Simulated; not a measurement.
**Run report: SiH$_{3}$, single-point calculation**

- system: SiH$_{3}$, multiplicity 2
- method: PBE/def2-TZVP, UKS

The geometry was optimised with r2SCAN/def2-SVP.

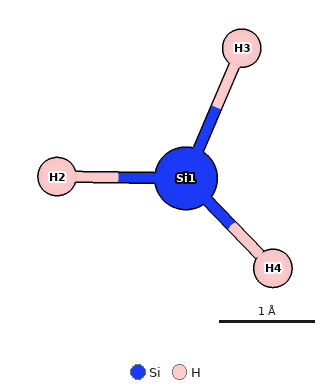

Fig. 1: The structure (ball-and-stick view, seen at a tilt; atoms are numbered from 1 in the order of the input). Bond lengths as drawn: H–Si 1.49 Å.

## The input
```yaml
crystal:
  periodic: [false, false, false]
  atoms:
    - symbol: Si
      position_ang: [0.380576, -0.528547, 1.039365]
    - symbol: H
      position_ang: [1.146894, 0.502759, 1.798405]
    - symbol: H
      position_ang: [1.237944, -1.693404, 0.671947]
    - symbol: H
      position_ang: [-0.845814, -0.956308, 1.774182]
basis:
  gaussian:
    orbitals: def2-TZVP
magnetization:
  spin_polarized: true
  initial_magnetization: 1
hamiltonian:
  xc: pbe
```

Run on 1 thread of Arm Neoverse V1, 24 GiB of memory available, shared host.

Launch command:
```bash
dft run run.yaml --threads 1 --pin off --max-ram 3480MiB --events-out events.jsonl --progress --plain --runs-dir runs
```

## What the program printed
```
Functional definition: PBE
  name "PBE"
  parameter kappa = 0.804
  parameter beta = 0.06672455060314922
  exchange = pbe_x(kappa = kappa, mu = beta*pi^2/3)
  correlation = pbe_c(beta = beta)
384 factors; their error is unknown
mean field evaluation 1: about -7919.8044 eV, gradient 9.5e0 eV
mean field evaluation 2: about -7920.3641 eV, gradient 5.3e0 eV
mean field evaluation 4: about -7920.5973 eV, gradient 8.0e-2 eV
mean field evaluation 8: about -7920.5908 eV, gradient 1.2e-3 eV
mean field -7920.59083929 eV, -291.0763445745 hartree, gradient 6.7e-6 eV, S^2 0.752862; 0 other end points of the search recorded, 0 dependent functions left out
reference -7920.59087438 eV, -291.0763458643 hartree; 9, 8 occupied and 46, 47 virtual orbitals, 384 factors
Total energy: -7920.59087438 eV, -291.0763458643 hartree
```

## Results in brief

| quantity | value |
| --- | --- |
| outcome | converged |
| total energy | −291.076346 hartree |
| basis functions | 55 |
| ⟨S²⟩ | 0.753 |
| SCF solution under orbital rotations | stable |
| wall time | 0.74 s |
| peak memory | 0.085 GiB |
